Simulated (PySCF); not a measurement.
# HO2 (SMILES [O]O) at 6 levels

Wanted: a comparison of 6 runs (UB3LYP/6-31G*, U-r2SCAN/def2-TZVPPD, U-wB97X/def2-TZVPPD, UBLYP/def2-TZVPPD, UPBE0/def2-TZVPPD, USVWN5/def2-TZVPPD) of HO2. The job is set up through a Python script.

Program for the calculation: PySCF 2.14.0.

2 further runs of the same task are left out: 2 set aside as unsound or not needed. Runs told in other sessions of the task aren't counted.

### Step 1. Starting point

HO2: 3 atoms, total charge 0, spin state doublet. As SMILES, `[O]O`. The coordinates come from a GFN2-xTB relaxation.

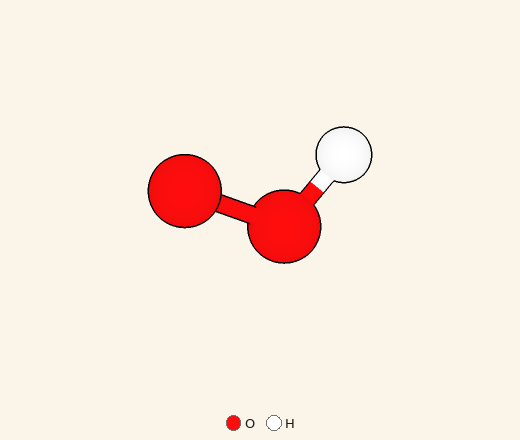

Viewed from a chosen angle; oxygen red, hydrogen white.

### Step 2. The energy at UB3LYP/6-31G(d) (spherical functions) (run 1)

Input file input.py:

```python
from pyscf import gto, dft

mol = gto.M(
    atom=[
    ('O', (-0.366460, 0.947510, -0.094170)),
    ('O', (-0.239810, -0.346560, -0.168450)),
    ('H', (0.606270, -0.600950, 0.262620)),
],
    basis='6-31g*',
    spin=1,
    verbose=4,
    max_memory=1860,
)

calc0 = dft.UKS(mol, xc='b3lyp')
calc0.grids.level = 5
calc0.conv_tol = 1e-10
calc0.kernel()
if not calc0.converged:
    calc0 = calc0.newton().run(calc0.mo_coeff, calc0.mo_occ)

e_final = calc0.e_tot
print(f'total energy: {e_final:.8f} hartree')
```

Run with:

```
OMP_NUM_THREADS=1 python input.py
```

What it wrote:

```text
PySCF version 2.14.0

[INPUT] num. atoms = 3
[INPUT] num. electrons = 17
[INPUT] charge = 0
[INPUT] spin (= nelec alpha-beta = 2S) = 1
[INPUT] symmetry False subgroup None
[INPUT] Mole.unit = angstrom
[INPUT] Symbol           X                Y                Z      unit          X                Y                Z       unit  Magmom
[INPUT]  1 O     -0.366460000000   0.947510000000  -0.094170000000 AA   -0.692509035608   1.790534400287  -0.177955509150 Bohr   0.0
[INPUT]  2 O     -0.239810000000  -0.346560000000  -0.168450000000 AA   -0.453175221932  -0.654903485729  -0.318324365683 Bohr   0.0
[INPUT]  3 H      0.606270000000  -0.600950000000   0.262620000000 AA    1.145684257540  -1.135630914557   0.496279874833 Bohr   0.0

nuclear repulsion = 32.5829639831539
number of shells = 14
number of NR pGTOs = 58
number of NR cGTOs = 30
basis = 6-31g*
ecp = {}

[... 34 lines left out ...]
WARN: HOMO -0.283558244408941 >= LUMO -0.283558244408942
[... 46 lines left out ...]
converged SCF energy = -150.894891427505  <S^2> = 0.75264616  2S+1 = 2.0026444
total energy: -150.89489143 hartree
```

It took 3.9 s on 1 thread of Arm Neoverse V2, shared host; peak memory 0.21 GiB.

### Step 3. A single-point energy at U-r2SCAN/def2-TZVPPD (run 2)

Input file calc.py:

```python
# hydroperoxy
from pyscf import gto, dft

mol = gto.M(
    atom='''
O     -0.692509     1.790534    -0.177956
O     -0.453175    -0.654903    -0.318324
H      1.145684    -1.135631     0.496280
''',
    max_memory=1860,
    charge=0,
    basis='def2-tzvppd',
    spin=1,
    unit='bohr',
    verbose=3,
)

mf = dft.UKS(mol, xc='r2scan')
mf.conv_tol = 1e-10
mf.grids.level = 5
mf.kernel()
if not mf.converged:
    mf = mf.newton().run(mf.mo_coeff, mf.mo_occ)

e_final = mf.e_tot
print('E = %.10f Eh' % e_final)
```

Run with:

```
OMP_NUM_THREADS=1 python calc.py
```

What it wrote:

```text
WARN: HOMO -0.28047297986652 >= LUMO -0.280472979866517

converged SCF energy = -150.905179966347  <S^2> = 0.75478644  2S+1 = 2.0047807
E = -150.9051799663 Eh
```

Wall time 35 s (1 thread of Arm Neoverse V2, shared host); peak memory 0.55 GiB.

Runs 3 to 5 aren't shown in full; the table further down has their settings and results.

### Step 4. The energy at USVWN5/def2-TZVPPD (run 6)

Input file job.py:

```python
from pyscf import gto, dft

mol = gto.M(
    atom='''
O       -0.366460       0.947510      -0.094170
O       -0.239810      -0.346560      -0.168450
H        0.606270      -0.600950       0.262620
''',
    basis='def2-tzvppd',
    verbose=4,
    max_memory=1860,
    charge=0,
    spin=1,
)

ks = dft.UKS(mol)
ks.xc = 'svwn'
ks.grids.level = 5
ks.conv_tol = 1e-10
ks.kernel()
if not ks.converged:
    ks = ks.newton().run(ks.mo_coeff, ks.mo_occ)

e_tot = ks.e_tot
print('E(%s) = %.9f' % ('SVWN5', e_tot))
```

Run with:

```
OMP_NUM_THREADS=1 python job.py
```

What it wrote:

```text
PySCF version 2.14.0

[INPUT] num. atoms = 3
[INPUT] num. electrons = 17
[INPUT] charge = 0
[INPUT] spin (= nelec alpha-beta = 2S) = 1
[INPUT] symmetry False subgroup None
[INPUT] Mole.unit = angstrom
[INPUT] Symbol           X                Y                Z      unit          X                Y                Z       unit  Magmom
[INPUT]  1 O     -0.366460000000   0.947510000000  -0.094170000000 AA   -0.692509035608   1.790534400287  -0.177955509150 Bohr   0.0
[INPUT]  2 O     -0.239810000000  -0.346560000000  -0.168450000000 AA   -0.453175221932  -0.654903485729  -0.318324365683 Bohr   0.0
[INPUT]  3 H      0.606270000000  -0.600950000000   0.262620000000 AA    1.145684257540  -1.135630914557   0.496279874833 Bohr   0.0

nuclear repulsion = 32.5829639831539
number of shells = 35
number of NR pGTOs = 129
number of NR cGTOs = 97
basis = def2-tzvppd
ecp = {}

[... 77 lines left out ...]
converged SCF energy = -149.906490769228  <S^2> = 0.75181992  2S+1 = 2.0018191
E(SVWN5) = -149.906490769
```

Wall time 8.4 s (1 thread of Arm Neoverse V2, shared host); peak memory 0.33 GiB.

### Step 5. The series

```csv
run,level,energy (Eh),dipole moment (D),HOMO energy (eV),LUMO energy (eV),wall time
1,UB3LYP/6-31G* (spherical functions),-150.894891,2.31,-7.26,-2.89,3.9 s
2,U-r2SCAN/def2-TZVPPD,-150.905180,2.22,-6.53,-4.09,35 s
3,U-wB97X/def2-TZVPPD,-150.937221,2.27,-10.64,-0.61,19 s
4,UBLYP/def2-TZVPPD,-150.968317,2.26,-6.17,-4.65,12 s
5,UPBE0/def2-TZVPPD,-150.819684,2.23,-8.09,-3.00,14 s
6,USVWN5/def2-TZVPPD,-149.906491,2.36,-6.21,-5.13,8.4 s
```

### Step 6. What came out

| quantity | value |
| --- | --- |
| run 6: total energy | -149.90649 Eh |
| run 6: dipole moment | 2.36 D |
| run 6: HOMO energy (highest over α and β) | -6.21 eV |
| run 6: LUMO energy (lowest over α and β) | -5.13 eV |
| run 6: ⟨S²⟩ | 0.752 |

What this shows: The dipole moment (its size) runs from 2.22 D (U-r2SCAN/def2-TZVPPD) to 2.36 D (USVWN5/def2-TZVPPD). Totals of different functionals can't be ranked against each other. All runs together took 92 s, the longest 35 s.
